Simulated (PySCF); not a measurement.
# Run report: C₇H₁₄GeO, excited-state calculation

The run: excited-state calculation of C₇H₁₄GeO. Method and program: TDDFT B3LYP/def2-SVPD, vertical, gas phase, core orbitals frozen in the response (PySCF 2.14.0).

The geometry comes from this level: PBE0-D3(BJ)/def2-SVP. It belongs to a series of runs on one base structure; here: constitutional isomer.

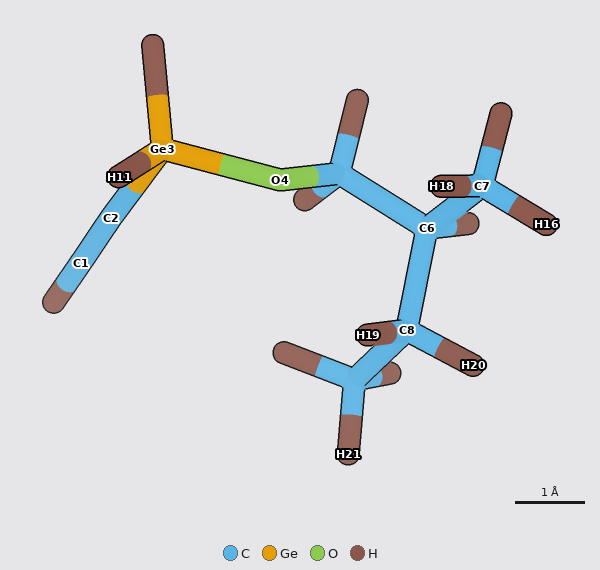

Figure 1. The structure (stick view, seen at a tilt; atoms are numbered from 1 in the order of the input). Sticks mark near contacts.

Results in brief

```json
{"quantity": "outcome", "value": "converged"}
{"quantity": "total energy", "value": "−2426.899241 hartree"}
{"quantity": "HOMO", "value": "−7.58 eV"}
{"quantity": "LUMO", "value": "−0.74 eV"}
{"quantity": "dipole moment", "value": "1.19 D"}
{"quantity": "mean polarisability", "value": "116.70 a.u."}
{"quantity": "vertical ionisation energy", "value": "9.56 eV"}
{"quantity": "lowest singlet excitation", "value": "5.83 eV"}
{"quantity": "hardware", "value": "1 CPU thread, shared host"}
{"quantity": "wall time", "value": "12 min"}
{"quantity": "peak memory", "value": "1.4 GiB"}
```

Notes

Spin–orbit coupling is left out, which matters for the heavy atoms.

Input
```
{"job": {"kind": "uv", "xc": "B3LYP", "basis": "def2-SVPD", "ip": true}, "charge": 0, "multiplicity": 1}
C      3.587577     0.996549     1.220364
C      2.914096    -0.006878     1.360828
Ge     1.813397    -1.552339     1.544517
O      0.264345    -1.200670     0.751121
C      0.230269    -0.764212    -0.588617
C     -1.138537    -0.169750    -0.894054
C     -2.224802    -1.235700    -0.818336
C     -1.467514     1.015101     0.018098
C     -0.464964     2.157588    -0.022187
H      4.188507     1.881076     1.101681
H      1.471677    -1.813052     3.012076
H      2.511761    -2.741404     0.861667
H      1.017560    -0.009450    -0.777347
H      0.424214    -1.611939    -1.275953
H     -1.079655     0.203118    -1.934804
H     -3.213780    -0.815172    -1.056859
H     -2.029831    -2.061041    -1.521167
H     -2.269652    -1.661402     0.195692
H     -1.556570     0.638458     1.050830
H     -2.467224     1.391209    -0.258933
H     -0.813061     3.009394     0.582046
H     -0.309742     2.523758    -1.050681
H      0.516397     1.857223     0.376786
```

The first line tells a small driver script what to run in PySCF; the rest is the geometry in Å.

Launch command:
```bash
OMP_NUM_THREADS=1 python <driver script> task.json out
```

Log
```
coarse grid: 83464 points
cycle   1  E = -2426.7204444892  dE =  1.069e-01  |g| = 9.539e-01  |ddm| = 9.560e+00
cycle   2  E = -2426.3021215602  dE =  4.183e-01  |g| = 1.729e+00  |ddm| = 4.161e+00
cycle   3  E = -2426.8827147079  dE = -5.806e-01  |g| = 2.786e-01  |ddm| = 2.765e+00
cycle   4  E = -2426.8985591595  dE = -1.584e-02  |g| = 6.168e-02  |ddm| = 4.914e-01
cycle   5  E = -2426.8992865776  dE = -7.274e-04  |g| = 1.403e-02  |ddm| = 1.167e-01
cycle   6  E = -2426.8993248479  dE = -3.827e-05  |g| = 6.727e-03  |ddm| = 4.113e-02
cycle   7  E = -2426.8993344607  dE = -9.613e-06  |g| = 2.617e-03  |ddm| = 1.123e-02
final grid: 177912 points
cycle   8  E = -2426.8992297907  dE =  8.752e-06  |g| = 6.500e-03  |ddm| = 2.986e-02
cycle   9  E = -2426.8991697350  dE =  6.006e-05  |g| = 1.653e-02  |ddm| = 2.732e-02
cycle  10  E = -2426.8992407080  dE = -7.097e-05  |g| = 4.043e-04  |ddm| = 1.967e-02
cycle  11  E = -2426.8992407424  dE = -3.437e-08  |g| = 6.075e-05  |ddm| = 6.552e-04
cycle  12  E = -2426.8992407431  dE = -7.017e-10  |g| = 1.955e-05  |ddm| = 1.194e-04
```

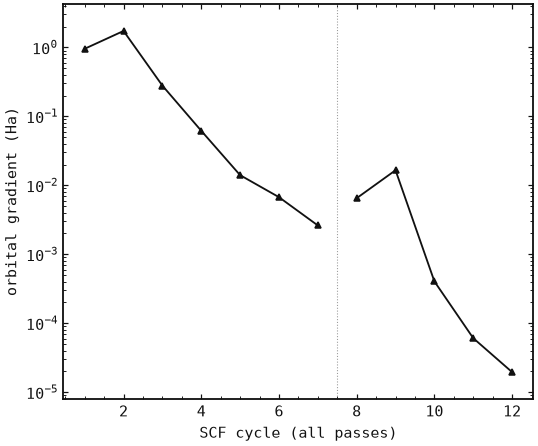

Figure 2. Convergence of the self-consistent field: orbital gradient against the SCF cycle. The dotted line marks the change from a coarse to the final integration grid. The first 7 cycles use a coarse grid, the final grid takes over at cycle 8, and the field converges after 12 cycles in all.

```
converged SCF energy = -2426.8992407431

Static polarisability (au): isotropic 116.704, principal 99.071 117.990 133.051

Singlet excitations
state   eV       nm        f      main configurations
  1   5.8281    212.7   0.00160   H->L 0.98
  2   5.8537    211.8   0.00084   H-1->L 0.54, H-2->L 0.33
  3   6.1819    200.6   0.00661   H-2->L 0.37, H-1->L+1 0.20, H-2->L+1 0.14
  4   6.3725    194.6   0.00127   H-2->L+1 0.44, H-3->L+1 0.30, H-1->L+1 0.19
  5   6.5649    188.9   0.00380   H->L+1 0.78, H-3->L 0.12
  6   6.6377    186.8   0.01958   H-3->L 0.44, H-1->L 0.20, H->L+1 0.18
  7   6.9299    178.9   0.02371   H->L+2 0.97
  8   7.2307    171.5   0.01680   H-3->L+1 0.52, H-1->L+1 0.39
  9   7.2867    170.2   0.00324   H-4->L 0.95
 10   7.3400    168.9   0.00125   H-1->L+2 0.88

Triplet excitations (Tamm-Dancoff, eV): 4.9572 5.3461 5.4211 5.5946
Vertical ionisation energy (delta-SCF) = 9.5646 eV
```

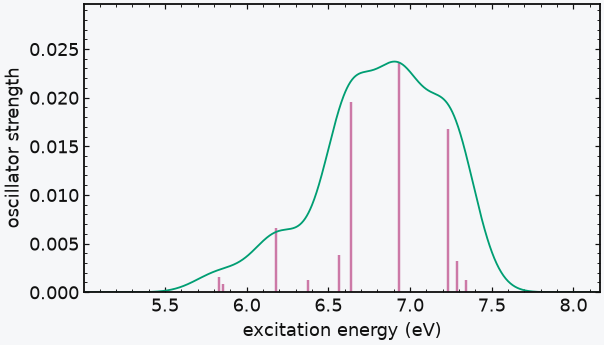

Figure 3. Computed excitations as sticks (degenerate states added up, dark ones marked on the axis), with a Gaussian envelope of 0.35 eV full width at half maximum, scaled to the tallest. Of the 10 states the lowest lies at 5.83 eV (f = 0.002); the strongest line is at 6.93 eV, or 179 nm (f = 0.024).

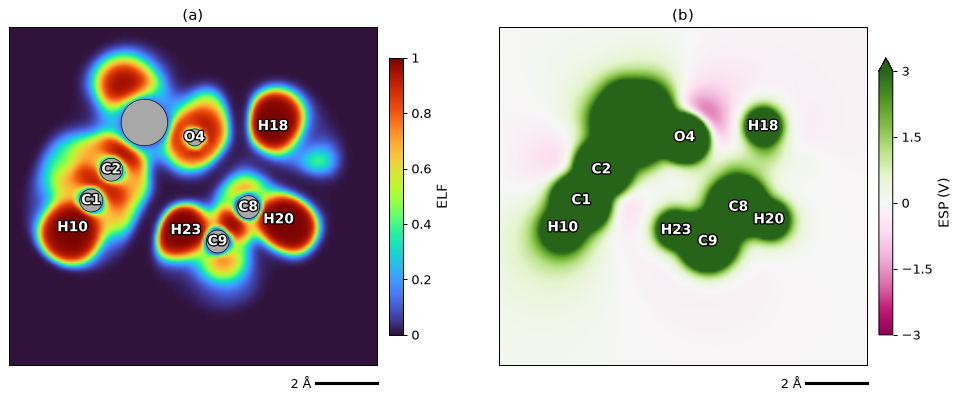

Figure 4. (a) electron localisation function; (b) molecular electrostatic potential on the plane of atoms C9, C8 and H20. Grey discs, where drawn, cover atomic cores. The section cuts through C, O and H sites. C–C (1.22 Å): the ELF peaks at about 0.85 between the atoms (a multiple bond by its length, whose ELF region spreads away from the axis).

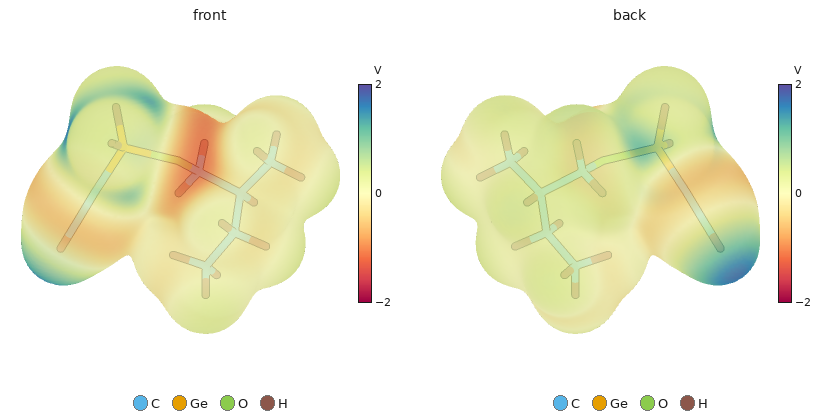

Figure 5. The electrostatic potential painted on the density surface at 0.002 e/bohr³, seen face on and from behind; red is negative and blue positive.

Hardware: one thread of Arm Neoverse V1. The machine was shared with other jobs.
